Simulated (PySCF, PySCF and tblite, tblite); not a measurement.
# C8H11F3: telling isomers apart by computed NMR

Aim: see whether computed shieldings tell isomers of C8H11F3 apart.

Computed with tblite 0.8.0 (tight binding) and PySCF 2.14.0 (DFT, with response routines of our own); each step states its level. Atoms count from 0 throughout.

### 1 The molecule as given

22 atoms, charge 0, multiplicity 1; geometry from: MMFF94s geometry. This is the first candidate.

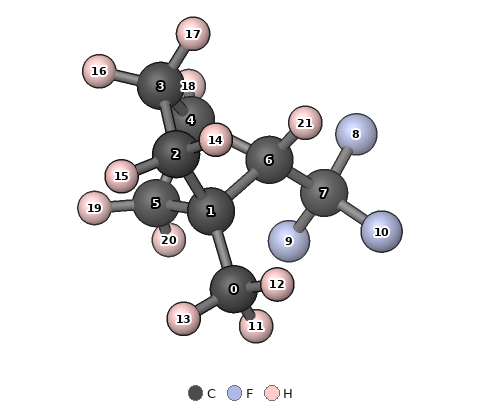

The starting geometry (carbon dark grey, fluorine light blue, hydrogen pink), atoms numbered.

### 2 GFN2-xTB relaxation, isomer A, conformer 1

The job: settings as JSON, then the geometry in Å.

```
{"job": {"xc": "GFN2-xTB", "basis": "xTB", "kind": "relax"}, "charge": 0, "multiplicity": 1}
C      0.073100     2.053200    -0.390300
C     -0.254900     0.604100    -0.223100
C     -1.173700    -0.035200    -1.259200
C     -1.253500    -1.453200    -0.712000
C     -0.348400    -1.295100     0.526500
C     -0.828700     0.055500     1.131800
C      0.883000    -0.479400    -0.029200
C      2.116600    -0.244000     0.828400
F      2.778400    -1.417500     1.005400
F      1.829600     0.260800     2.046200
F      2.945100     0.606800     0.194700
H      0.704900     2.420500     0.417500
H      0.576700     2.236100    -1.327500
H     -0.844500     2.659100    -0.387000
H     -0.756000    -0.000800    -2.267200
H     -2.171700     0.445100    -1.271800
H     -2.272700    -1.738700    -0.423800
H     -0.861300    -2.202400    -1.411800
H     -0.176200    -2.141300     1.182100
H     -1.898200     0.168600     1.292600
H     -0.336500     0.389400     2.058800
H      1.258400    -0.872200    -0.981800
```

Launch:

```console
OMP_NUM_THREADS=1 python ens_run.py task.json out
```

The driver reads the study from task.json and runs its stages one after another.

Output:

```text
step      E/eV     max force
  0   -1005.27341    1.777
  1   -1005.40240    0.851
  2   -1005.46042    0.395
  3   -1005.47792    0.263
  4   -1005.48747    0.222
  5   -1005.49422    0.206
  6   -1005.50042    0.193
  7   -1005.50469    0.134
  8   -1005.50730    0.131
  9   -1005.50881    0.127
 10   -1005.50990    0.111
 11   -1005.51087    0.083
 12   -1005.51182    0.076
 13   -1005.51274    0.073
 14   -1005.51353    0.060
 15   -1005.51414    0.063
 16   -1005.51458    0.050
 17   -1005.51492    0.049
 18   -1005.51524    0.050
 19   -1005.51555    0.043
 20   -1005.51582    0.037
 21   -1005.51582    0.037
 22   -1005.51593    0.031
 23   -1005.51612    0.021
 24   -1005.51618    0.019
 25   -1005.51634    0.026
 26   -1005.51642    0.022
 27   -1005.51652    0.021
 28   -1005.51662    0.019
 29   -1005.51671    0.017
 30   -1005.51678    0.021
 31   -1005.51685    0.023
 32   -1005.51693    0.020
 33   -1005.51702    0.021
 34   -1005.51711    0.026
 35   -1005.51720    0.025
 36   -1005.51729    0.022
 37   -1005.51737    0.021
 38   -1005.51744    0.017
 39   -1005.51749    0.017
 40   -1005.51754    0.014
 41   -1005.51759    0.013
 42   -1005.51763    0.014
 43   -1005.51766    0.012
 44   -1005.51768    0.011
 45   -1005.51770    0.010
 46   -1005.51773    0.011
 47   -1005.51775    0.012
 48   -1005.51778    0.013
 49   -1005.51781    0.014
 50   -1005.51786    0.015
 51   -1005.51790    0.013
 52   -1005.51793    0.012
 53   -1005.51796    0.011
 54   -1005.51798    0.010
 55   -1005.51801    0.012
 56   -1005.51804    0.012
 57   -1005.51807    0.014
 58   -1005.51810    0.015
 59   -1005.51813    0.015
 60   -1005.51819    0.019
 61   -1005.51825    0.021
 62   -1005.51833    0.018
 63   -1005.51839    0.015
 64   -1005.51843    0.016
 65   -1005.51846    0.015
 66   -1005.51850    0.012
 67   -1005.51853    0.014
 68   -1005.51856    0.012
 69   -1005.51859    0.013
 70   -1005.51861    0.015
 71   -1005.51864    0.015
 72   -1005.51867    0.015
 73   -1005.51872    0.018
 74   -1005.51878    0.018
 75   -1005.51883    0.014
 76   -1005.51886    0.012
 77   -1005.51888    0.008
 78   -1005.51889    0.008
 79   -1005.51890    0.006
 80   -1005.51891    0.005
 81   -1005.51891    0.004
 82   -1005.51892    0.004
```

Hardware: 1 thread of Arm Neoverse V2, shared host.

The energy fell by 0.246 eV, and the atoms moved 0.08 Å (root mean square).

### 3 Shieldings, isomer A, conformer 1: wB97X-D/6-31G*

The job: settings as JSON, then the geometry in Å.

```
{"job": {"xc": "wB97X-D", "basis": "6-31G*", "kind": "nmr", "pop": true}, "charge": 0, "multiplicity": 1}
C      0.100494     2.068213    -0.340244
C     -0.255540     0.612815    -0.183902
C     -1.173262    -0.027972    -1.236514
C     -1.227434    -1.471227    -0.680064
C     -0.326739    -1.286721     0.543495
C     -0.862841     0.036072     1.112276
C      0.833336    -0.487044    -0.083545
C      2.049673    -0.226178     0.770300
F      2.665470    -1.379339     1.099064
F      1.851544     0.422483     1.925921
F      2.962550     0.502331     0.098201
H      0.714879     2.406558     0.490990
H      0.652776     2.225653    -1.264670
H     -0.804638     2.671139    -0.367666
H     -0.745622     0.020793    -2.237072
H     -2.151007     0.450470    -1.256143
H     -2.234218    -1.772971    -0.396263
H     -0.830499    -2.206115    -1.379030
H     -0.135521    -2.153375     1.168960
H     -1.942005     0.115917     1.221964
H     -0.377285     0.367881     2.022892
H      1.225480    -0.869998    -1.029798
```

Output:

```text
coarse grid: 18768 points
cycle   1  E = -610.6739373539  dE =  2.337e+00  |g| = 9.703e-01  |ddm| = 4.252e+00
cycle   2  E = -610.6589947402  dE =  1.494e-02  |g| = 1.102e+00  |ddm| = 1.195e+00
cycle   3  E = -610.8509114211  dE = -1.919e-01  |g| = 5.279e-02  |ddm| = 6.378e-01
cycle   4  E = -610.8514558064  dE = -5.444e-04  |g| = 2.712e-02  |ddm| = 7.494e-02
cycle   5  E = -610.8516304108  dE = -1.746e-04  |g| = 4.716e-03  |ddm| = 3.080e-02
cycle   6  E = -610.8516356502  dE = -5.239e-06  |g| = 1.535e-03  |ddm| = 7.292e-03
final grid: 183568 points
cycle   7  E = -610.7967602571  dE = -2.190e-04  |g| = 1.236e-02  |ddm| = 6.442e-02
cycle   8  E = -610.7967651616  dE = -4.905e-06  |g| = 1.237e-02  |ddm| = 2.352e-02
cycle   9  E = -610.7967924826  dE = -2.732e-05  |g| = 8.901e-04  |ddm| = 1.044e-02
cycle  10  E = -610.7967926446  dE = -1.619e-07  |g| = 4.981e-04  |ddm| = 1.233e-03
cycle  11  E = -610.7967926974  dE = -5.279e-08  |g| = 8.652e-05  |ddm| = 5.180e-04
cycle  12  E = -610.7967926991  dE = -1.697e-09  |g| = 2.038e-05  |ddm| = 1.076e-04
cycle  13  E = -610.7967926992  dE = -1.269e-10  |g| = 5.967e-06  |ddm| = 4.414e-05
converged SCF energy = -610.7967926992

GIAO shielding tensors (ppm)
atom      isotropic    diamagn.    paramagn.     s11        s22        s33       span
  0 C      178.929     249.124     -70.196    169.541    171.219    196.025     26.484
  1 C      149.628     239.352     -89.724    133.694    145.742    169.449     35.756
  2 C      162.835     249.162     -86.326    150.869    155.334    182.303     31.433
  3 C      167.662     248.822     -81.161    157.972    162.782    182.232     24.259
  4 C      159.198     248.727     -89.529    145.920    156.324    175.350     29.430
  5 C      158.208     252.696     -94.488    146.765    159.548    168.310     21.545
  6 C      143.161     253.603    -110.442    135.975    139.673    153.834     17.859
  7 C       67.801     242.737    -174.937     62.018     67.163     74.221     12.203
  8 F      272.323     471.190    -198.867    189.439    270.396    357.133    167.694
  9 F      285.440     476.629    -191.189    211.004    296.192    349.124    138.121
 10 F      272.071     473.446    -201.376    188.527    270.805    356.880    168.353
 11 H       30.831      30.775       0.055     25.702     31.012     35.778     10.076
 12 H       31.315      30.507       0.809     27.920     28.492     37.533      9.612
 13 H       31.386      30.177       1.210     26.866     29.162     38.130     11.264
 14 H       30.894      31.632      -0.738     27.158     28.725     36.799      9.641
 15 H       30.876      31.655      -0.779     26.732     28.727     37.170     10.438
 16 H       30.716      30.854      -0.138     26.515     27.647     37.985     11.470
 17 H       30.753      30.850      -0.097     26.956     27.597     37.705     10.749
 18 H       29.921      30.737      -0.816     25.080     28.094     36.589     11.509
 19 H       31.387      32.840      -1.453     26.750     28.998     38.412     11.662
 20 H       30.023      32.715      -2.693     25.211     31.122     33.734      8.524
 21 H       30.623      32.681      -2.057     25.389     31.258     35.223      9.834
```

Run time: 45 s. Hardware: 1 thread of Arm Neoverse V2, shared host; peak memory 0.89 GiB.

This run: HOMO -10.28 eV, LUMO 4.30 eV; dipole 2.41 D.

### 4 Single-point energy, isomer A, conformer 1: B3LYP/6-31G*

Changed since step 3:

```diff
@@ -1,2 +1,2 @@
-{"job": {"xc": "wB97X-D", "basis": "6-31G*", "kind": "nmr", "pop": true}, "charge": 0, "multiplicity": 1}
+{"job": {"xc": "B3LYP", "basis": "6-31G*", "kind": "sp"}, "charge": 0, "multiplicity": 1}
 C      0.100494     2.068213    -0.340244
```

Output:

```text
coarse grid: 18768 points
cycle   1  E = -610.8206161958  dE =  1.771e+00  |g| = 1.013e+00  |ddm| = 4.324e+00
cycle   2  E = -610.6158998616  dE =  2.047e-01  |g| = 1.523e+00  |ddm| = 1.730e+00
cycle   3  E = -611.0133450462  dE = -3.974e-01  |g| = 9.514e-02  |ddm| = 1.050e+00
cycle   4  E = -611.0151012224  dE = -1.756e-03  |g| = 4.349e-02  |ddm| = 1.337e-01
cycle   5  E = -611.0155320057  dE = -4.308e-04  |g| = 8.656e-03  |ddm| = 4.965e-02
cycle   6  E = -611.0155466098  dE = -1.460e-05  |g| = 2.948e-03  |ddm| = 1.297e-02
cycle   7  E = -611.0155485824  dE = -1.973e-06  |g| = 4.457e-04  |ddm| = 3.151e-03
final grid: 183568 points
cycle   8  E = -610.9658965042  dE = -5.204e-05  |g| = 9.343e-03  |ddm| = 4.014e-02
cycle   9  E = -610.9658796407  dE =  1.686e-05  |g| = 1.320e-02  |ddm| = 2.170e-02
cycle  10  E = -610.9659155072  dE = -3.587e-05  |g| = 9.119e-04  |ddm| = 1.336e-02
cycle  11  E = -610.9659156777  dE = -1.706e-07  |g| = 2.565e-04  |ddm| = 9.896e-04
cycle  12  E = -610.9659156922  dE = -1.443e-08  |g| = 4.543e-05  |ddm| = 2.535e-04
cycle  13  E = -610.9659156925  dE = -3.270e-10  |g| = 2.386e-05  |ddm| = 6.850e-05
converged SCF energy = -610.9659156925
```

Run time: 17 s. Hardware: 1 thread of Arm Neoverse V2, shared host; peak memory 0.67 GiB.

This run: HOMO -8.14 eV, LUMO 2.15 eV; dipole 2.30 D.

### 5 Boltzmann average, isomer A: properties at wB97X-D/6-31G*

The job: settings as JSON, then the geometry in Å.

```
{"job": {"study": "conf", "smiles": "C[C@]12CC[C@H](C1)[C@@H]2C(F)(F)F", "search": {"seed": 3667, "n_embed": 45, "ff_keep": 10, "window": 2.5, "nmax": 6, "temps": [250, 298.15, 350], "t_ref": 298.15, "order": 0.0005}, "level": {"nmr": {"xc": "wB97X-D", "basis": "6-31G*"}, "sp": {"xc": "B3LYP", "basis": "6-31G*"}}, "kind": "conf"}, "charge": 0, "multiplicity": 1}
C      0.100494     2.068213    -0.340244
C     -0.255540     0.612815    -0.183902
C     -1.173262    -0.027972    -1.236514
C     -1.227434    -1.471227    -0.680064
C     -0.326739    -1.286721     0.543495
C     -0.862841     0.036072     1.112276
C      0.833336    -0.487044    -0.083545
C      2.049673    -0.226178     0.770300
F      2.665470    -1.379339     1.099064
F      1.851544     0.422483     1.925921
F      2.962550     0.502331     0.098201
H      0.714879     2.406558     0.490990
H      0.652776     2.225653    -1.264670
H     -0.804638     2.671139    -0.367666
H     -0.745622     0.020793    -2.237072
H     -2.151007     0.450470    -1.256143
H     -2.234218    -1.772971    -0.396263
H     -0.830499    -2.206115    -1.379030
H     -0.135521    -2.153375     1.168960
H     -1.942005     0.115917     1.221964
H     -0.377285     0.367881     2.022892
H      1.225480    -0.869998    -1.029798
```

Output:

```text
conformer  sym    E(xTB)   E(DFT)   G(298.15 K)  weight  dipole/D
    1     C1      0.000    0.000    0.000   1.0000    2.297

mean shielding (ppm) by class
class atoms           250 K   298.15 K      350 K
  0 C  0            178.929    178.929    178.929
  1 C  1            149.628    149.628    149.628
  2 C  2            162.835    162.835    162.835
  3 C  3            167.662    167.662    167.662
  4 C  4            159.198    159.198    159.198
  5 C  5            158.208    158.208    158.208
  6 C  6            143.161    143.161    143.161
  7 C  7             67.801     67.801     67.801
  8 F  8,9,10       276.611    276.611    276.611
  9 H  11,12,13      31.177     31.177     31.177
 10 H  14            30.894     30.894     30.894
 11 H  15            30.877     30.877     30.877
 12 H  16            30.716     30.716     30.716
 13 H  17            30.753     30.753     30.753
 14 H  18            29.921     29.921     29.921
 15 H  19            31.387     31.387     31.387
 16 H  20            30.023     30.023     30.023
 17 H  21            30.623     30.623     30.623
```

The search (ETKDG and KDG, MMFF94s, GFN2-xTB) embedded 45 structures, kept 1 distinct ones after the force field and 1 after xTB; 1 was carried on (window 2.5 kcal/mol at the search's own energies). Energies: B3LYP/6-31G* with D3(BJ).

The conformers at 298 K:

```tsv
no.	group	mirror pair	ΔE xTB	ΔE DFT	ΔG	weight (%)	μ (D)	A, B, C (GHz)
1	C1	no	0.00	0.00	0.00	100.0	2.30	1.83, 0.94, 0.81
```

Energies in kcal/mol. ΔG holds xTB vibrations and rotation, symmetry numbers and mirror pairs.

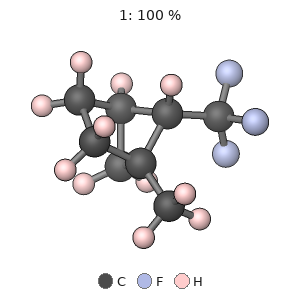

The one conformer.

Shifts against references run at the same level ($^{1}$H TMS 32.52, $^{19}$F CFCl3 205.1, $^{13}$C TMS 196.9 ppm of shielding), by class of atoms, at 298 K:

```tsv
atoms	environment	average
C7	CF3 carbon	129.1
C6	sp3 CH in a ring	53.7
C1	quaternary sp3 carbon in a ring	47.2
C5	sp3 CH2 in a ring	38.6
C4	sp3 CH in a ring	37.7
C2	sp3 CH2 in a ring	34.0
C3	sp3 CH2 in a ring	29.2
C0	methyl carbon	17.9
H18	hydrogen on an sp3 CH in a ring	2.60
H20	hydrogen on an sp3 CH2 in a ring	2.49
H21	hydrogen on an sp3 CH in a ring	1.89
H16	hydrogen on an sp3 CH2 in a ring	1.80
H17	hydrogen on an sp3 CH2 in a ring	1.76
H15	hydrogen on an sp3 CH2 in a ring	1.64
H14	hydrogen on an sp3 CH2 in a ring	1.62
H11, H12, H13	hydrogen on a methyl carbon	1.34
H19	hydrogen on an sp3 CH2 in a ring	1.13
F8, F9, F10	fluorine of a CF3 group	-71.5
```

Effective distances for nuclear Overhauser effects, ⟨r⁻⁶⟩^(−1/6) over all pairs of two classes (Å): H14···H15 1.77; H16···H17 1.77; H19···H20 1.78; H14···H17 2.39; H15···H16 2.39; H14···H21 2.48; H17···H21 2.48; H16···H19 2.50.

### 6 GFN2-xTB relaxation, isomer B, conformer 1

The job: settings as JSON, then the geometry in Å.

```
{"job": {"xc": "GFN2-xTB", "basis": "xTB", "kind": "relax"}, "charge": 0, "multiplicity": 1}
C     -0.507400     1.582700     1.395300
C     -0.395700     0.559300     0.302100
C     -1.139600    -0.766300     0.527600
C     -0.789000    -1.461200    -0.796100
C      0.081500    -0.388100    -1.414600
C     -0.743500     0.923000    -1.176900
C      1.024400     0.196900    -0.301900
C      2.023500    -0.668000     0.438000
F      2.552700     0.008300     1.474500
F      3.025800    -1.015500    -0.391000
F      1.476000    -1.812000     0.918100
H      0.022600     2.497600     1.138700
H     -0.112300     1.214300     2.350900
H     -1.559200     1.855200     1.562300
H     -2.232800    -0.600300     0.615600
H     -0.804200    -1.313000     1.415000
H     -0.243600    -2.400100    -0.620800
H     -1.678700    -1.690500    -1.388600
H      0.497500    -0.549300    -2.409300
H     -1.791100     0.905200    -1.449900
H     -0.301600     1.856600    -1.558100
H      1.584500     1.084700    -0.631600
```

Output:

```text
step      E/eV     max force
  0   -1005.25341    1.857
  1   -1005.36750    0.682
  2   -1005.41991    0.486
  3   -1005.44994    0.388
  4   -1005.46420    0.314
  5   -1005.47488    0.191
  6   -1005.48236    0.173
  7   -1005.48750    0.152
  8   -1005.49050    0.151
  9   -1005.49270    0.131
 10   -1005.49445    0.100
 11   -1005.49591    0.084
 12   -1005.49728    0.111
 13   -1005.49870    0.111
 14   -1005.50000    0.090
 15   -1005.50097    0.054
 16   -1005.50166    0.051
 17   -1005.50230    0.056
 18   -1005.50298    0.071
 19   -1005.50365    0.059
 20   -1005.50418    0.042
 21   -1005.50453    0.040
 22   -1005.50480    0.038
 23   -1005.50480    0.038
 24   -1005.50492    0.025
 25   -1005.50510    0.022
 26   -1005.50515    0.022
 27   -1005.50525    0.017
 28   -1005.50530    0.016
 29   -1005.50534    0.014
 30   -1005.50538    0.017
 31   -1005.50541    0.018
 32   -1005.50545    0.014
 33   -1005.50548    0.010
 34   -1005.50551    0.009
 35   -1005.50553    0.010
 36   -1005.50554    0.010
 37   -1005.50556    0.011
 38   -1005.50558    0.009
 39   -1005.50559    0.007
 40   -1005.50560    0.007
 41   -1005.50561    0.006
 42   -1005.50562    0.005
 43   -1005.50563    0.006
 44   -1005.50563    0.007
 45   -1005.50564    0.006
 46   -1005.50564    0.005
 47   -1005.50565    0.004
 48   -1005.50565    0.004
 49   -1005.50565    0.005
 50   -1005.50566    0.006
 51   -1005.50567    0.006
 52   -1005.50567    0.007
 53   -1005.50568    0.006
 54   -1005.50568    0.006
 55   -1005.50569    0.006
 56   -1005.50569    0.005
 57   -1005.50570    0.005
 58   -1005.50570    0.005
 59   -1005.50570    0.005
 60   -1005.50571    0.007
 61   -1005.50571    0.006
 62   -1005.50572    0.006
 63   -1005.50573    0.007
 64   -1005.50573    0.006
 65   -1005.50574    0.005
 66   -1005.50574    0.005
 67   -1005.50575    0.004
 68   -1005.50575    0.004
```

Hardware: 1 thread of Arm Neoverse V2, shared host.

Relaxing gained 0.252 eV and moved the atoms by 0.07 Å on average (rms).

### 7 Shieldings, isomer B, conformer 1: wB97X-D/6-31G*

The job: settings as JSON, then the geometry in Å.

```
{"job": {"xc": "wB97X-D", "basis": "6-31G*", "kind": "nmr", "pop": false}, "charge": 0, "multiplicity": 1}
C     -0.491353     1.628999     1.394355
C     -0.401554     0.596853     0.300467
C     -1.116372    -0.744510     0.512347
C     -0.739995    -1.445342    -0.812453
C      0.091465    -0.329091    -1.446910
C     -0.793717     0.897688    -1.163896
C      0.967944     0.174430    -0.285478
C      1.948876    -0.711991     0.448422
F      2.502613    -0.050535     1.485218
F      2.971194    -1.060316    -0.359494
F      1.486016    -1.858844     0.959938
H      0.031913     2.538839     1.108483
H     -0.044757     1.247935     2.310374
H     -1.532550     1.875039     1.591008
H     -2.191131    -0.598949     0.614498
H     -0.760978    -1.276606     1.391950
H     -0.174412    -2.362404    -0.662636
H     -1.612328    -1.678566    -1.421762
H      0.523969    -0.517444    -2.424885
H     -1.846188     0.814670    -1.420620
H     -0.384966     1.831439    -1.540819
H      1.555903     1.048092    -0.578956
```

Output:

```text
coarse grid: 18768 points
cycle   1  E = -610.6747265830  dE =  2.336e+00  |g| = 9.657e-01  |ddm| = 4.246e+00
cycle   2  E = -610.6610952673  dE =  1.363e-02  |g| = 1.093e+00  |ddm| = 1.190e+00
cycle   3  E = -610.8499953728  dE = -1.889e-01  |g| = 5.445e-02  |ddm| = 6.342e-01
cycle   4  E = -610.8505667276  dE = -5.714e-04  |g| = 2.798e-02  |ddm| = 7.866e-02
cycle   5  E = -610.8507528224  dE = -1.861e-04  |g| = 4.634e-03  |ddm| = 3.127e-02
cycle   6  E = -610.8507579028  dE = -5.080e-06  |g| = 1.548e-03  |ddm| = 7.119e-03
final grid: 183568 points
cycle   7  E = -610.7978064506  dE = -2.096e-04  |g| = 1.156e-02  |ddm| = 6.039e-02
cycle   8  E = -610.7978110721  dE = -4.621e-06  |g| = 1.161e-02  |ddm| = 2.099e-02
cycle   9  E = -610.7978346444  dE = -2.357e-05  |g| = 8.779e-04  |ddm| = 9.383e-03
cycle  10  E = -610.7978348045  dE = -1.602e-07  |g| = 4.668e-04  |ddm| = 1.211e-03
cycle  11  E = -610.7978348525  dE = -4.801e-08  |g| = 8.722e-05  |ddm| = 5.254e-04
cycle  12  E = -610.7978348542  dE = -1.693e-09  |g| = 2.235e-05  |ddm| = 1.137e-04
cycle  13  E = -610.7978348544  dE = -1.455e-10  |g| = 6.049e-06  |ddm| = 4.227e-05
converged SCF energy = -610.7978348544

GIAO shielding tensors (ppm)
atom      isotropic    diamagn.    paramagn.     s11        s22        s33       span
  0 C      177.105     248.836     -71.732    165.165    169.503    196.646     31.481
  1 C      148.599     239.830     -91.231    129.441    143.314    173.041     43.601
  2 C      167.213     248.767     -81.554    159.199    160.755    181.684     22.485
  3 C      170.100     248.388     -78.288    161.084    169.382    179.835     18.751
  4 C      158.805     248.872     -90.067    144.788    154.821    176.806     32.017
  5 C      154.926     253.209     -98.283    144.185    152.108    168.485     24.300
  6 C      147.019     252.635    -105.617    133.262    139.847    167.947     34.685
  7 C       69.745     242.402    -172.657     64.858     68.791     75.586     10.728
  8 F      273.794     473.513    -199.719    189.807    272.550    359.023    169.216
  9 F      273.320     470.941    -197.621    188.968    270.392    360.601    171.634
 10 F      288.235     477.027    -188.792    210.292    300.664    353.749    143.456
 11 H       31.250      30.528       0.722     26.799     29.486     37.466     10.667
 12 H       31.047      30.496       0.551     26.726     29.659     36.756     10.030
 13 H       31.347      30.049       1.299     26.845     29.044     38.152     11.306
 14 H       30.984      31.897      -0.913     26.827     28.576     37.549     10.721
 15 H       30.436      31.925      -1.489     26.622     29.154     35.532      8.910
 16 H       30.269      31.024      -0.755     25.601     28.920     36.286     10.685
 17 H       30.747      31.027      -0.280     26.487     27.438     38.318     11.831
 18 H       29.971      30.612      -0.641     25.874     26.502     37.536     11.662
 19 H       31.494      32.513      -1.019     26.819     28.941     38.722     11.903
 20 H       31.299      32.459      -1.160     27.847     29.130     36.921      9.074
 21 H       30.684      32.371      -1.687     26.691     31.749     33.613      6.921
```

It took 41 s on 1 thread of Arm Neoverse V2, shared host; peak memory 0.92 GiB.

This run: HOMO -10.36 eV, LUMO 4.41 eV; dipole 2.36 D.

(Continued in part 2 of 2.)
